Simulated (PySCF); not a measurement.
# C5H10ClO (SMILES CC[C](CO)CCl) (doublet): what the fields show

```xyz
17

C     1.9588    0.3018   -0.3839
C     0.6599    0.0805   -1.1773
C    -0.5253   -0.0178   -0.2814
C    -0.8993   -1.3632    0.2480
O    -1.7825   -1.3461    1.3321
C    -1.1531    1.1461    0.2474
Cl   -0.4018    1.5715    2.0137
H     2.7997    0.3952   -1.0664
H     2.1423   -0.5361    0.2836
H     1.8872    1.2069    0.2120
H     0.7550   -0.8378   -1.7611
H     0.5310    0.9188   -1.8658
H    -1.4003   -1.9508   -0.5352
H     0.0237   -1.9143    0.5071
H    -1.4433   -0.7239    1.9905
H    -2.1950    1.0175    0.5233
H    -0.9640    2.0638   -0.2967
```

Geometry: GFN2-xTB.

Method: UKS B3LYP, pcH-1 on C Cl H O, non-relativistic, mean-field spin-orbit, GIAO (PySCF 2.14.0, density-fitted response routines).

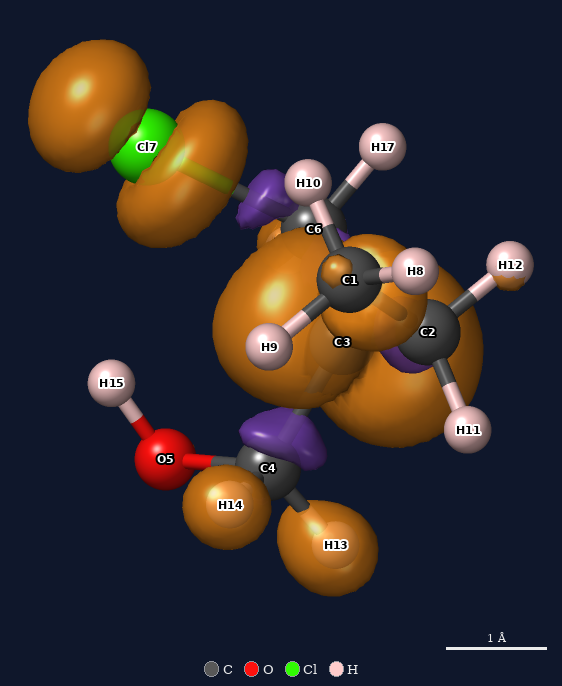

Figure 1. Isosurfaces of the spin density at +0.02 (orange) and −0.02 e/Å³ (purple), seen at an oblique angle.

Question: Describe the spin distribution.

Answer: The unpaired spin (1 electron) lies mostly on C3 (about 0.5) and Cl7 (about 0.2), in electrons by Hirshfeld's partition.

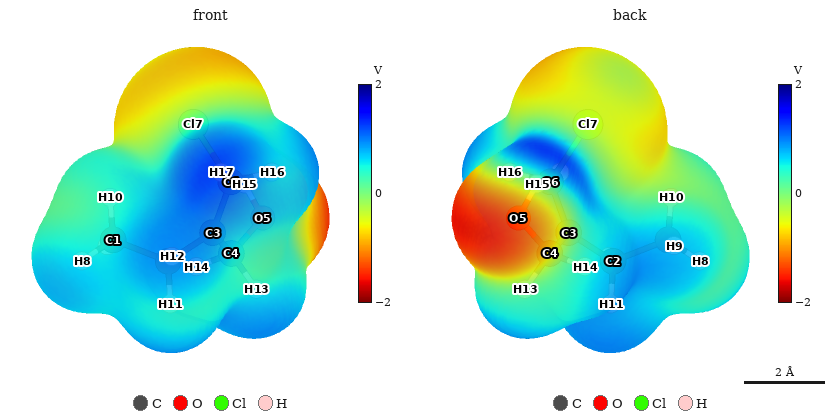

Figure 2. The molecular electrostatic potential painted on the density surface at 0.002 e/bohr³, seen from the front and from behind; the colour scale runs from red (negative) to blue (positive).

Question: Describe the electrostatic potential map.

Answer: The most negative region (about −1.6 V, or −37 kcal/mol for a unit charge) lies over O5, the most positive (about +1.2 V, or +28 kcal/mol for a unit charge) over H15 and H17. O5 is a likely acceptor of a hydrogen bond.

Run time: the PySCF run behind this (17 atoms in its input) needed 2 min on one thread of Intel Xeon Platinum 8259CL, with a peak memory of 1 GiB. The host was shared with other jobs, which can slow a run.
